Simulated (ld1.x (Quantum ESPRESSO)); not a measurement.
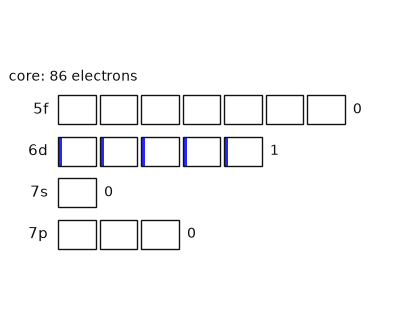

Figure 1. The valence shells of the reference configuration: a box for each of the 2l + 1 orbitals, shaded by the share of the shell that is filled, with the electron count at the right.

Pseudopotential generation, with input and output: Ac

Actinium (Ac, Z = 89), core [Rn], reference valence 5f0 6d1 7s0 7p0 (an ion of charge +2), valence charge 3. Computed at this level: ultrasoft potential, BLYP, scalar-relativistic, made with ld1.x (Quantum ESPRESSO) 7.5.

**Input**
```
 &input
   title='Ac', zed=89., rel=1, dft='BLYP', iswitch=3,
   config='[Rn] 5f0 6d1 7s0 7p0',
   nld=4, rlderiv=4.55, eminld=-3.0, emaxld=5.0, deld=0.02
 /
 &inputp
   pseudotype=3, tm=.true., lloc=-2, rcloc=2.95,
   nlcc=.true., rcore=1.10,
   file_pseudopw='Ac.UPF', file_wfcaegen='ae.wfc', file_wfcncgen='nc.wfc', file_beta='beta', file_chi='chi', file_wfcusgen='us.wfc'
 /
8
7S  1  0   0.00   0.00  3.15  4.05  0.0
7S  1  0   0.00   1.35  3.15  4.05  0.0
7P  2  1   0.00   0.00  3.15  4.20  0.0
7P  2  1   0.00   0.50  3.15  4.20  0.0
6D  3  2   1.00   0.00  3.00  3.80  0.0
6D  3  2   0.00   0.75  3.00  3.80  0.0
5F  4  3   0.00   0.00  1.55  1.95  0.0
5F  4  3   0.00   0.85  1.55  1.95  0.0
 &test
   configts(1)='5f0 6d1 7s0 7p0'
 /
```

**Input of the test run**
```
 &input
   title='Ac', zed=89., rel=1, dft='BLYP', iswitch=2,
   config='[Rn] 5f0 6d1 7s0 7p0'
 /
 &test
   file_pseudo='Ac.UPF', nconf=8,
   configts(1)='5f0 6d1 7s0 7p0',
   configts(2)='5f0 6d1 7s2 7p0',
   configts(3)='5f0 6d1 7s1 7p0',
   configts(4)='5f0 6d1 7s1.5 7p0',
   configts(5)='5f0 6d1.5 7s1.5 7p0',
   configts(6)='5f0 6d1 7s0 7p1',
   configts(7)='5f0 6d2 7s1 7p0',
   configts(8)='5f0 6d0 7s2 7p0'
 /
```

Run as:
```bash
ld1.x < Ac.in > Ac.out
```

**Log**
```
     Program LD1 v.7.5
     --------------------------- All-electron run ----------------------------

     Ac
     scalar relativistic calculation

     atomic number is 89.00
     dft =BLYP   lsd =0 sic =0 latt =0  beta=0.20 tr2=1.0E-14
     Exchange-correlation= BLYP
                           (   1   3   1   3   0   0   0)
     mesh =1289 r(mesh) = 100.62127 a.u. xmin = -7.00 dx = 0.01250
     1 Ry =  13.60569312 eV, c = 137.03599908

     n l     nl                  e(Ry)          e(Ha)          e(eV)
     1 0     1S 1( 2.00)     -7875.1156     -3937.5578   -107146.4056
     2 0     2S 1( 2.00)     -1454.5504      -727.2752    -19790.1663
     2 1     2P 1( 6.00)     -1221.0026      -610.5013    -16612.5866
     3 0     3S 1( 2.00)      -363.3865      -181.6933     -4944.1255
     3 1     3P 1( 6.00)      -298.0194      -149.0097     -4054.7603
     4 0     4S 1( 2.00)       -90.9582       -45.4791     -1237.5494
     4 1     4P 1( 6.00)       -69.5903       -34.7952      -946.8246
     3 2     3D 1(10.00)      -238.5625      -119.2812     -3245.8080
     5 0     5S 1( 2.00)       -20.2270       -10.1135      -275.2024
     5 1     5P 1( 6.00)       -13.7791        -6.8895      -187.4740
     4 2     4D 1(10.00)       -47.1543       -23.5771      -641.5663
     6 0     6S 1( 2.00)        -3.8900        -1.9450       -52.9267
     5 2     5D 1(10.00)        -6.7957        -3.3979       -92.4603
     4 3     4F 1(14.00)       -23.0143       -11.5072      -313.1261
     6 1     6P 1( 6.00)        -2.3726        -1.1863       -32.2812
     5 3     5F 1( 0.00)        -0.8790        -0.4395       -11.9590
     6 2     6D 1( 1.00)        -0.9774        -0.4887       -13.2977
     7 0     7S 1( 0.00)        -1.0307        -0.5153       -14.0233
     7 1     7P 1( 0.00)        -0.7142        -0.3571        -9.7168

     final scf error:  2.2E-16 reached in  37 iterations

     Etot =  -51408.900707 Ry,  -25704.450353 Ha, -699453.726805 eV

     Ekin =   59738.832140 Ry,   29869.416070 Ha,  812788.217627 eV
     Encl = -129445.186531 Ry,  -64722.593265 Ha,-1761191.484188 eV
     Eh   =   19188.791437 Ry,    9594.395718 Ha,  261076.807689 eV
     Exc  =    -891.337753 Ry,    -445.668876 Ha,  -12127.267932 eV

     normalization and overlap integrals

     s(1S/1S) =  1.000000  <r> =   0.0143  <r2> =    0.0003  r(max) =   0.0086
     s(2S/2S) =  1.000000  <r> =   0.0602  <r2> =    0.0043  r(max) =   0.0510
     s(2P/2P) =  1.000000  <r> =   0.0556  <r2> =    0.0038  r(max) =   0.0428
     s(3S/3S) =  1.000000  <r> =   0.1552  <r2> =    0.0276  r(max) =   0.1439
     s(3P/3P) =  1.000000  <r> =   0.1588  <r2> =    0.0293  r(max) =   0.1457
     s(4S/4S) =  1.000000  <r> =   0.3376  <r2> =    0.1286  r(max) =   0.3203
     s(4P/4P) =  1.000000  <r> =   0.3625  <r2> =    0.1492  r(max) =   0.3409
     s(3D/3D) =  1.000000  <r> =   0.1442  <r2> =    0.0243  r(max) =   0.1193
     s(5S/5S) =  1.000000  <r> =   0.7137  <r2> =    0.5693  r(max) =   0.6696
     s(5P/5P) =  1.000000  <r> =   0.8046  <r2> =    0.7265  r(max) =   0.7493
     s(4D/4D) =  1.000000  <r> =   0.3774  <r2> =    0.1639  r(max) =   0.3452
     s(6S/6S) =  1.000000  <r> =   1.5951  <r2> =    2.8406  r(max) =   1.4533
     s(5D/5D) =  1.000000  <r> =   0.9607  <r2> =    1.0495  r(max) =   0.8597
     s(4F/4F) =  1.000000  <r> =   0.3788  <r2> =    0.1688  r(max) =   0.3009
     s(6P/6P) =  1.000000  <r> =   1.9566  <r2> =    4.2980  r(max) =   1.7531
     s(5F/5F) =  1.000000  <r> =   1.8249  <r2> =    4.1904  r(max) =   1.2509
     s(6D/6D) =  1.000000  <r> =   2.9843  <r2> =   10.1522  r(max) =   2.5190
     s(7S/7S) =  1.000000  <r> =   3.7537  <r2> =   15.6551  r(max) =   3.4431
     s(7P/7P) =  1.000000  <r> =   4.7144  <r2> =   24.7198  r(max) =   4.3661

     ------------------------ End of All-electron run ------------------------

     --------------------- Generating US pseudopotential ---------------------

      Generating local potential from pseudized AE potential:
      Matching radius rcloc =   2.9500
      Enforcing V''(0)=0 (lloc=-2)

      Local pseudo, rcloc= 2.963 Estimated cut-off energy=     3.59 Ry

      Computing core charge for nlcc:

       r > 1.10 : true rho core
       r < 1.10 : rho core = a sin(br)/r    a=  24.64  b=   2.26

      Integrated core pseudo-charge :  23.69

      Wfc   7S  rcut= 3.115  Using Troullier-Martins method
      Wfc-us  7S rcutus= 4.000  Estimated cut-off energy=     3.00 Ry

      Wfc   7S  rcut= 3.115  Using Troullier-Martins method
      Wfc-us  7S rcutus= 4.000  Estimated cut-off energy=     7.26 Ry

      Wfc   7P  rcut= 3.115  Using Troullier-Martins method
      Wfc-us  7P rcutus= 4.205  Estimated cut-off energy=     4.18 Ry

      Wfc   7P  rcut= 3.115  Using Troullier-Martins method
      Wfc-us  7P rcutus= 4.205  Estimated cut-off energy=     6.69 Ry

      Wfc   6D  rcut= 2.963  Using Troullier-Martins method
      Wfc-us  6D rcutus= 3.805  Estimated cut-off energy=     8.14 Ry

      Wfc   6D  rcut= 2.963  Using Troullier-Martins method
      Wfc-us  6D rcutus= 3.805  Estimated cut-off energy=     7.35 Ry

      Wfc   5F  rcut= 1.547  Using Troullier-Martins method
      Wfc-us  5F rcutus= 1.937  Estimated cut-off energy=    41.63 Ry

      Wfc   5F  rcut= 1.547  Using Troullier-Martins method
      Wfc-us  5F rcutus= 1.937  Estimated cut-off energy=    62.21 Ry

     ------------------- End of pseudopotential generation -------------------

     --------------------------- All-electron run ----------------------------

     Ac
     scalar relativistic calculation

     atomic number is 89.00
     dft =BLYP   lsd =0 sic =0 latt =0  beta=0.20 tr2=1.0E-14
     Exchange-correlation= BLYP
                           (   1   3   1   3   0   0   0)
     mesh =1289 r(mesh) = 100.62127 a.u. xmin = -7.00 dx = 0.01250
     1 Ry =  13.60569312 eV, c = 137.03599908

     n l     nl                  e(Ry)          e(Ha)          e(eV)
     1 0     1S 1( 2.00)     -7875.1156     -3937.5578   -107146.4056
     2 0     2S 1( 2.00)     -1454.5504      -727.2752    -19790.1663
     2 1     2P 1( 6.00)     -1221.0026      -610.5013    -16612.5866
     3 0     3S 1( 2.00)      -363.3865      -181.6933     -4944.1255
     3 1     3P 1( 6.00)      -298.0194      -149.0097     -4054.7603
     4 0     4S 1( 2.00)       -90.9582       -45.4791     -1237.5494
     4 1     4P 1( 6.00)       -69.5903       -34.7952      -946.8246
     3 2     3D 1(10.00)      -238.5625      -119.2812     -3245.8080
     5 0     5S 1( 2.00)       -20.2270       -10.1135      -275.2024
     5 1     5P 1( 6.00)       -13.7791        -6.8895      -187.4740
     4 2     4D 1(10.00)       -47.1543       -23.5771      -641.5663
     6 0     6S 1( 2.00)        -3.8900        -1.9450       -52.9267
     5 2     5D 1(10.00)        -6.7957        -3.3979       -92.4603
     4 3     4F 1(14.00)       -23.0143       -11.5072      -313.1261
     6 1     6P 1( 6.00)        -2.3726        -1.1863       -32.2812
     5 3     5F 1( 0.00)        -0.8790        -0.4395       -11.9590
     6 2     6D 1( 1.00)        -0.9774        -0.4887       -13.2977
     7 0     7S 1( 0.00)        -1.0307        -0.5153       -14.0233
     7 1     7P 1( 0.00)        -0.7142        -0.3571        -9.7168

     final scf error:  2.2E-16 reached in  37 iterations

     Etot =  -51408.900707 Ry,  -25704.450353 Ha, -699453.726805 eV

     Ekin =   59738.832140 Ry,   29869.416070 Ha,  812788.217627 eV
     Encl = -129445.186531 Ry,  -64722.593265 Ha,-1761191.484188 eV
     Eh   =   19188.791437 Ry,    9594.395718 Ha,  261076.807689 eV
     Exc  =    -891.337753 Ry,    -445.668876 Ha,  -12127.267932 eV

     normalization and overlap integrals

     s(1S/1S) =  1.000000  <r> =   0.0143  <r2> =    0.0003  r(max) =   0.0086
     s(2S/2S) =  1.000000  <r> =   0.0602  <r2> =    0.0043  r(max) =   0.0510
     s(2P/2P) =  1.000000  <r> =   0.0556  <r2> =    0.0038  r(max) =   0.0428
     s(3S/3S) =  1.000000  <r> =   0.1552  <r2> =    0.0276  r(max) =   0.1439
     s(3P/3P) =  1.000000  <r> =   0.1588  <r2> =    0.0293  r(max) =   0.1457
     s(4S/4S) =  1.000000  <r> =   0.3376  <r2> =    0.1286  r(max) =   0.3203
     s(4P/4P) =  1.000000  <r> =   0.3625  <r2> =    0.1492  r(max) =   0.3409
     s(3D/3D) =  1.000000  <r> =   0.1442  <r2> =    0.0243  r(max) =   0.1193
     s(5S/5S) =  1.000000  <r> =   0.7137  <r2> =    0.5693  r(max) =   0.6696
     s(5P/5P) =  1.000000  <r> =   0.8046  <r2> =    0.7265  r(max) =   0.7493
     s(4D/4D) =  1.000000  <r> =   0.3774  <r2> =    0.1639  r(max) =   0.3452
     s(6S/6S) =  1.000000  <r> =   1.5951  <r2> =    2.8406  r(max) =   1.4533
     s(5D/5D) =  1.000000  <r> =   0.9607  <r2> =    1.0495  r(max) =   0.8597
     s(4F/4F) =  1.000000  <r> =   0.3788  <r2> =    0.1688  r(max) =   0.3009
     s(6P/6P) =  1.000000  <r> =   1.9566  <r2> =    4.2980  r(max) =   1.7531
     s(5F/5F) =  1.000000  <r> =   1.8249  <r2> =    4.1904  r(max) =   1.2509
     s(6D/6D) =  1.000000  <r> =   2.9843  <r2> =   10.1522  r(max) =   2.5190
     s(7S/7S) =  1.000000  <r> =   3.7537  <r2> =   15.6551  r(max) =   3.4431
     s(7P/7P) =  1.000000  <r> =   4.7144  <r2> =   24.7198  r(max) =   4.3661

     ------------------------ End of All-electron run ------------------------

     Computing logarithmic derivative in   4.56142
     Computing logarithmic derivative in   4.56142
     Computing the partial wave expansion
     R is outside the sphere for l=    0 j= 0.00
     R is outside the sphere for l=    0 j= 0.00
     R is outside the sphere for l=    1 j= 0.00
     R is outside the sphere for l=    1 j= 0.00
     R is outside the sphere for l=    2 j= 0.00
     R is outside the sphere for l=    2 j= 0.00
     R is outside the sphere for l=    3 j= 0.00
     R is outside the sphere for l=    3 j= 0.00

     ---------------------- Testing the pseudopotential ----------------------

     Ac
     scalar relativistic calculation

     atomic number is 89.00   valence charge is  3.00
     dft =BLYP   lsd =0 sic =0 latt =0  beta=0.20 tr2=1.0E-14
     mesh =1289 r(mesh) = 100.62127 xmin = -7.00 dx = 0.01250

     n l     nl             e AE (Ry)        e PS (Ry)    De AE-PS (Ry)
     4 3     5F   1( 0.00)       -0.87897       -0.87897        0.00000
     3 2     6D   1( 1.00)       -0.97736       -0.97736        0.00000
     1 0     7S   1( 0.00)       -1.03070       -1.03070        0.00000
     2 1     7P   1( 0.00)       -0.71417       -0.71417        0.00000

     eps = 2.8E-16  iter =  3

     Etot =  -51408.900707 Ry,  -25704.450353 Ha, -699453.726805 eV
     Etotps =   -39.690617 Ry,     -19.845308 Ha,    -540.018355 eV

     Ekin =       1.112084 Ry,       0.556042 Ha,      15.130675 eV
     Encl =      -2.139673 Ry,      -1.069836 Ha,     -29.111733 eV
     Ehrt =       0.301435 Ry,       0.150718 Ha,       4.101238 eV
     Ecxc =     -39.061174 Ry,     -19.530587 Ha,    -531.454346 eV
     (Ecc =     -38.428124 Ry,     -19.214062 Ha,    -522.841261 eV)
     Epseu=       0.096710 Ry,       0.048355 Ha,       1.315811 eV

     ---------------------- End of pseudopotential test ----------------------
```

**Output of the test run (extracts)**
```
     ---------------------- Testing the pseudopotential ----------------------

     Ac
     scalar relativistic calculation

     atomic number is 89.00   valence charge is  3.00
     dft =BLYP   lsd =0 sic =0 latt =0  beta=0.20 tr2=1.0E-14
     mesh =1289 r(mesh) = 100.62127 xmin = -7.00 dx = 0.01250

     n l     nl             e AE (Ry)        e PS (Ry)    De AE-PS (Ry)
     4 3     5F   1( 0.00)       -0.87897       -0.87897        0.00000
     3 2     6D   1( 1.00)       -0.97736       -0.97736        0.00000
     1 0     7S   1( 0.00)       -1.03070       -1.03070        0.00000
     2 1     7P   1( 0.00)       -0.71417       -0.71417        0.00000

     eps = 2.8E-16  iter =  3

     Etot =  -51408.900707 Ry,  -25704.450353 Ha, -699453.726806 eV
     Etotps =   -39.690617 Ry,     -19.845308 Ha,    -540.018355 eV

     Ekin =       1.112084 Ry,       0.556042 Ha,      15.130675 eV
     Encl =      -2.139673 Ry,      -1.069836 Ha,     -29.111733 eV
     Ehrt =       0.301435 Ry,       0.150718 Ha,       4.101238 eV
     Ecxc =     -39.061174 Ry,     -19.530587 Ha,    -531.454346 eV
     (Ecc =     -38.428124 Ry,     -19.214062 Ha,    -522.841261 eV)
     Epseu=       0.096710 Ry,       0.048355 Ha,       1.315811 eV

     ---------------------- End of pseudopotential test ----------------------
```

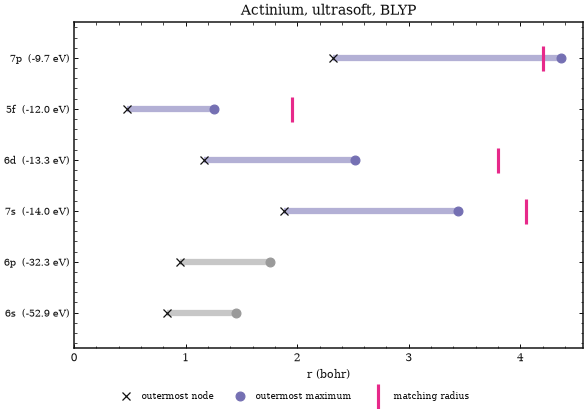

Figure 2. Outer shells of the all-electron reference atom: each bar runs from the outermost node (or the nucleus) to the outermost maximum of u(r); the tick is the radius chosen for the pseudo-wave. Shells without a tick have no pseudo-wave of their own. Levels, nodes and maxima are from ld1.x, scalar-relativistic.

- Radii against the shells: 7s: 4.05 bohr, outside the maximum; 6d: 3.80 bohr, outside the maximum; 5f: 1.95 bohr, outside the maximum; 7p: 4.20 bohr, between node and maximum. In the spherical-Bessel test 6d stands at −1.194 Ry at the top cutoff of 400 Ry against −0.977 Ry all-electron. No cutoff can be given, and the search for ghost states has no verdict.

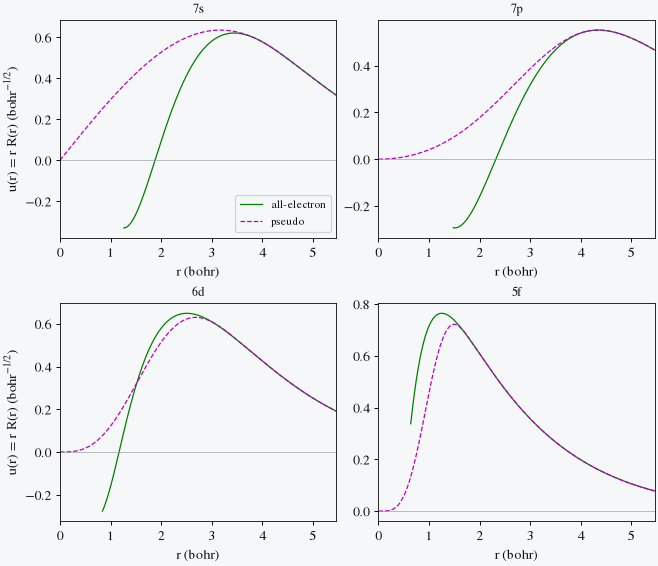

Figure 3. Pseudo-waves (dashed) against the all-electron radial functions (solid). The innermost oscillations of some all-electron curves aren't drawn. Reference configuration 5f0 6d1 7s0 7p0.

- Matching radii: 7s at 4.05 bohr; 7p at 4.20 bohr; 6d at 3.80 bohr; 5f at 1.95 bohr. The curves merge smoothly, so the plot gives these only roughly.
- Nodes of the pseudo-waves: 7s has no node; 7p has no node; 6d has no node; 5f has no node.

**Key numbers**

- outcome: generated; the Bessel test doesn't meet the 6d level
- configuration tests: test run stopped at test 1 of 7 (negative rho)
- lowest eigenvalue of the overlap operator S in a Bessel basis (separate test): 0.3 (s channel)
- range over which the phases arctan(r u′/u) at the test radius agree within 0.05 rad (a looser test near the poles than one of phase shifts): s: up to about -0.0 Ry; p: between about -2.3 and 0.4 Ry; d: between about -1.1 and -0.4 Ry; f: up to about 4.8 Ry
- hardware: 1 CPU thread, shared host
- wall time: 1.2 s

**Remarks**

In the spherical-Bessel test 6d stands at −1.194 Ry at the top cutoff of 400 Ry against −0.977 Ry all-electron. No cutoff can be given, and the search for ghost states has no verdict.
